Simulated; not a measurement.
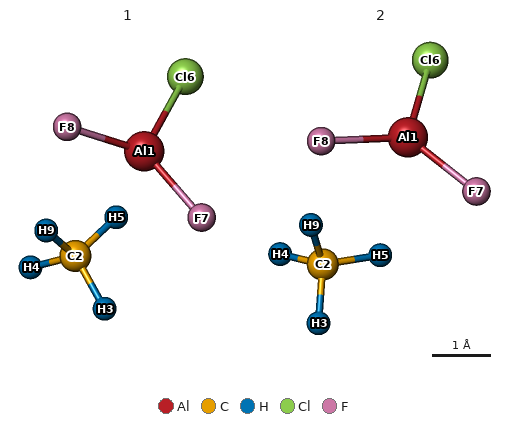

Two geometries of CH$_{4}$AlClF$_{2}$, drawn at one scale. One is the start of a relaxation, the other its converged end. The picture is a ball-and-stick view, seen from a free direction.

The calculation used an electronic-structure code, RKS B3LYP-D4/def2-SVP. (no spin polarisation; force threshold 0.03 eV/Å; at most 50 steps)

Question: Which one is relaxed?

Answer: Structure 1 is the relaxed one. The run was meant to prepare an end point of a later path (reaction) calculation, from a guessed geometry; whether the relaxed structure still is that end point isn't judged here. H3 moves most after the best rigid fit: 0.73 Å. By element the largest moves are H 0.73 Å, F 0.62 Å, Al 0.36 Å, Cl 0.34 Å, C 0.21 Å. Among the contacts that change: Al1–H5 2.979 → 2.259 Å, Al1–C2 3.159 → 2.591 Å, Al1–H9 2.436 → 2.265 Å, Al1–Cl6 2.073 → 2.090 Å. Among the angles between lasting bonds that change: H4–C2–H5 109.0° → 105.6°, H5–C2–H9 111.6° → 114.2°, H4–C2–H9 108.2° → 106.0°. After 14 accepted moves (16 points after the start) the energy has fallen by 0.136 eV. The largest force component goes from 0.44 to 0.016 eV/Å. The line search rejected the trial steps at points 1, 10 of the run, counted from 0. The forces were under the threshold at step 13 (counted from 0), but the run went on from there. Cost: 46 s on 2 threads of Intel(R) Xeon(R) Platinum 8259CL CPU @ 2.50GHz (Skylake/Cascade Lake) (shared host), peak memory 0.23 GiB.
